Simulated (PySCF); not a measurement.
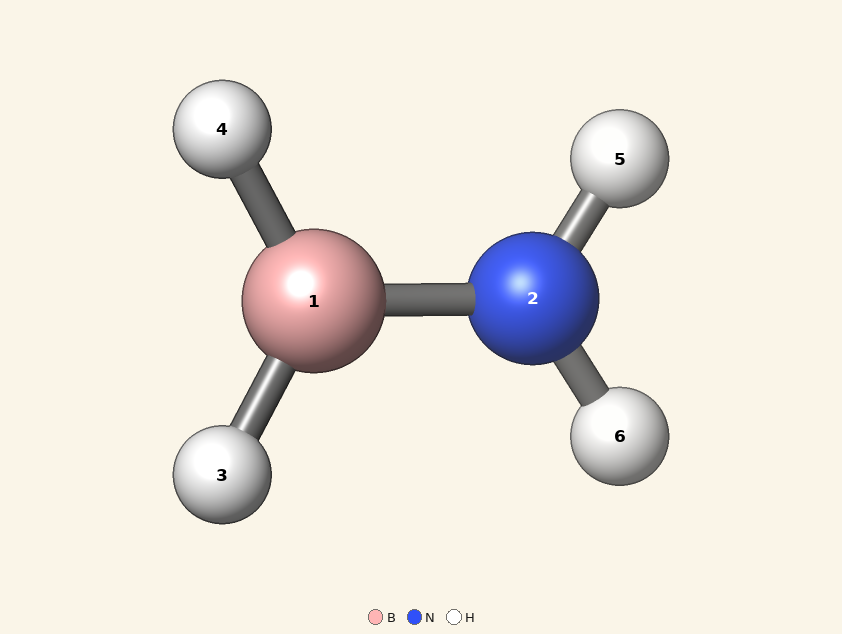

The atoms are numbered. Computed geometry: PBE0-D4/def2-TZVP optimisation. No frequency run is at hand to confirm it as a minimum.

### How are the neighbours of atom 1 arranged?

B1 has 3 neighbours (N2 at 1.38, H3 at 1.20, H4 at 1.20 Å); the arrangement is trigonal planar.

### Describe the coordination of atom 2.

N2 has 3 neighbours (B1 at 1.38, H5 at 1.01, H6 at 1.01 Å); the arrangement is trigonal planar.

A run of the PBE0-D4/def2-TZVP relaxation behind this (6 atoms in its input) took 4.6 s on 4 threads of Arm Neoverse V1. The host was shared with other jobs.
